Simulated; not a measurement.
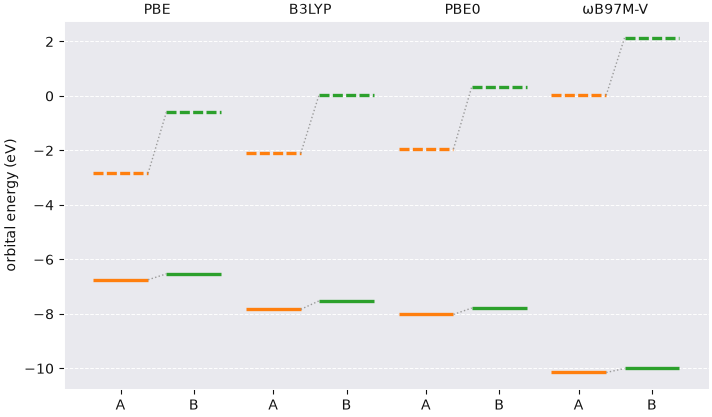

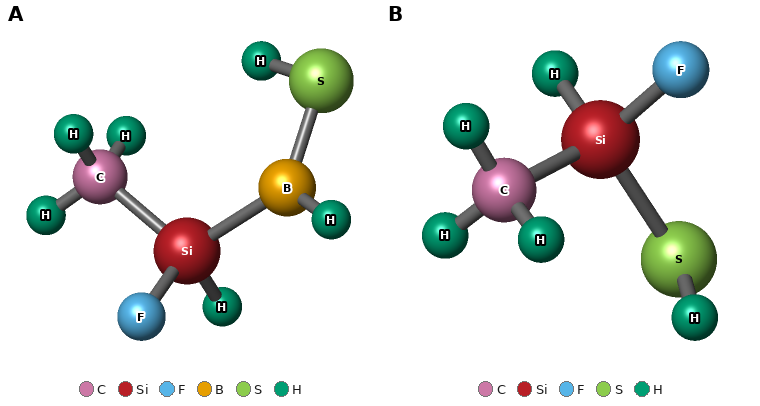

One change: A, CH₆BFSSi (SMILES C[Si@H](F)BS), becomes B, CH₅FSSi (SMILES C[Si@@H](F)S). BH₂S (bound through B) on Si is replaced by SH. HOMO (solid) and LUMO (dashed) computed in def2-TZVPP at PBE0-D4/def2-TZVP geometries, both minima by their frequencies, gas phase. Empty levels above zero depend strongly on the basis.

What does the change do to HOMO and LUMO?

PBE: the HOMO rises by 0.22 eV, the LUMO rises by 2.25 eV, and the separation goes from 3.91 to 5.94 eV. B3LYP: the HOMO rises by 0.31 eV, the LUMO rises by 2.15 eV, and the separation goes from 5.73 to 7.57 eV. PBE0: the HOMO rises by 0.24 eV, the LUMO rises by 2.29 eV, and the separation goes from 6.07 to 8.13 eV. ωB97M-V: the HOMO rises by 0.15 eV, the LUMO rises by 2.11 eV, and the separation goes from 10.18 to 12.14 eV.

Do the functionals agree on the effect?

They agree on the direction for both levels; the HOMO shift lies between 0.15 and 0.31 eV and the LUMO shift between 2.11 and 2.29 eV, while the separations themselves differ by up to 6.3 eV between functionals.

Caveats: one conformer of each flexible molecule.
